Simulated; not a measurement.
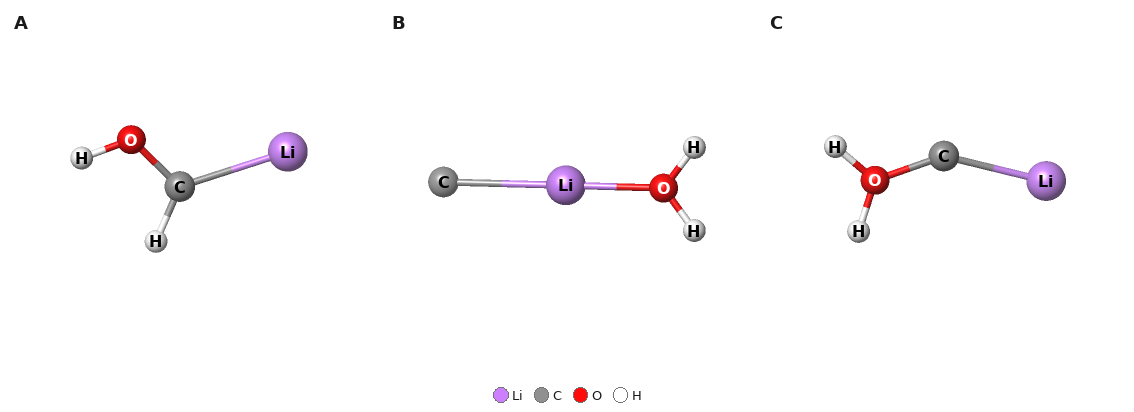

3 stationary structures of one formula. Charge +1, singlet. Geometries: PBE0-D4/def2-TZVP. Electronic energies: RHF-CCSD(T) (frozen core)/def2-TZVPP, without zero-point energy. No frequency run is at hand to confirm each as a minimum.

Which is lowest in energy, and by how much?

A is lowest (Cs); C lies 4.131 eV above it (Cs), B lies 4.651 eV above it.

Cost: 3 timed runs behind this (CCSD(T)/def2-TZVPP; inputs of 5 atoms) took 3.4 to 6 s of wall time each, on 2 threads of Arm Neoverse V2. The hosts were shared, and the program was a development build.
